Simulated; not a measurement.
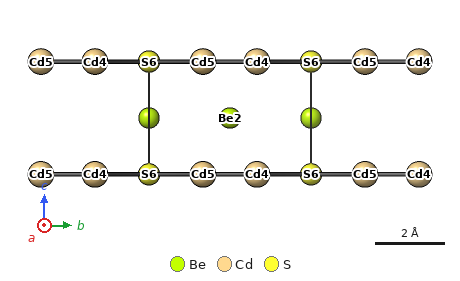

This is the input geometry for a relaxation of a crystal of Be$_{3}$Cd$_{2}$S (a generated structure, set up in P6/mmm) (coarse preliminary run). The picture is a ball-and-stick view of the cell of the calculation, seen along the a axis.

Computed with DFT PBE, scalar-relativistic, plane waves, PAW.

Input file:
```yaml
crystal:
  lattice:
    - [5.48524595, 0.0, 0.0]
    - [-2.74262297, 4.75036234, 0.0]
    - [0.0, 0.0, 3.30631778]
  atoms:
    - { symbol: Be, position: [0.5, 0.0, 0.5] }
    - { symbol: Be, position: [0.0, 0.5, 0.5] }
    - { symbol: Be, position: [0.5, 0.5, 0.5] }
    - { symbol: Cd, position: [0.33333333, 0.66666667, 0.0] }
    - { symbol: Cd, position: [0.66666667, 0.33333333, 0.0] }
    - { symbol: S, position: [0.0, 0.0, 0.0] }
basis:
  ecutwfc: 420
kpoints:
  mp_grid: { grid: [6, 6, 6] }
hamiltonian:
  xc: pbe
scf:
  occupations: { method: gaussian, width: 0.1 }
  lower_state_search: "off"
output:
  forces: true
  stress: true
  eigenvalues: true
relax:
  adjacent_minimum: "off"
  f_tol: 0.04
  max_steps: 70
  cell: { stress_tol: 0.4 }
```

Launched with:
```bash
dft run input.yaml --threads 1 --pin off --max-ram 2560MiB --backend cpu --events-out ev --progress --plain --runs-dir out
```

Q: Predict the outcome.

A: The atoms keep their places relative to the cell (all moves are under 0.005 Å). The volume changes by +12.9 %, with a = b 5.485 → 5.142 Å (−6.3 %), c 3.306 → 4.248 Å (+28.5 %). Some distances before and after: Be1–Cd4 2.289 → 2.591 Å, Cd4–S6 3.167 → 2.969 Å. The space group stays P6/mmm (No. 191). After 9 accepted moves (12 points after the start) the energy has fallen by 325 meV per atom. All forces vanish by symmetry, so only the cell relaxes. The pressure goes from 16.73 to 0.02 GPa. The line search rejected the trial step at point 6 of the run, counted from 0. The SCF was repeated twice at an unchanged geometry on a basis and grid sized afresh for the cell, which shifted the energy by 14.8 meV per atom at most.

Step by step:

```csv
step,"E − E(0), meV/atom","pressure, GPa","volume, Å³/atom",note
0,0.00,16.73,14.359,
1,-123.46,8.34,15.340,
2,-202.70,3.98,15.898,
3,-257.86,1.83,16.112,
4,-289.29,0.58,16.128,
5,-304.23,-0.20,15.991,
6,-304.13,0.04,15.874,rejected
7,-304.55,-0.02,15.925,
8,-319.39,1.36,15.925,"same geometry, new basis"
9,-323.87,0.45,16.115,
10,-324.66,0.04,16.207,
11,-324.81,0.02,16.212,
12,-324.91,0.02,16.212,"same geometry, new basis"
```

Final geometry:

```xyz
6
Lattice="5.1423 0.0000 0.0000 -2.5711 4.4534 0.0000 0.0000 0.0000 4.2477" Properties=species:S:1:pos:R:3 pbc="T T T"
Be    0.0000    4.4534    2.1238
Be    3.8567    2.2267    2.1238
Be    1.2856    2.2267    2.1238
Cd    0.0000    2.9689    0.0000
Cd    2.5711    1.4844    0.0000
S     2.5711    4.4534    0.0000
```

After the run, drawn alike:

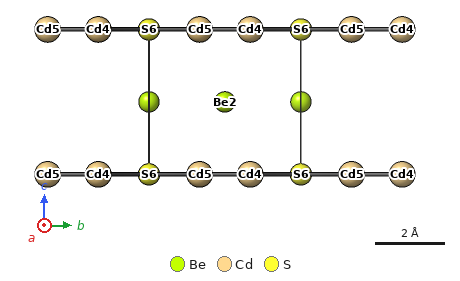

Time and hardware: the PBE cell relaxation behind this (6 atoms in its input) took 57 s of wall time on one thread of Arm Neoverse V2, with a peak memory of 0.39 GiB. The host was shared, and the program was a development build.
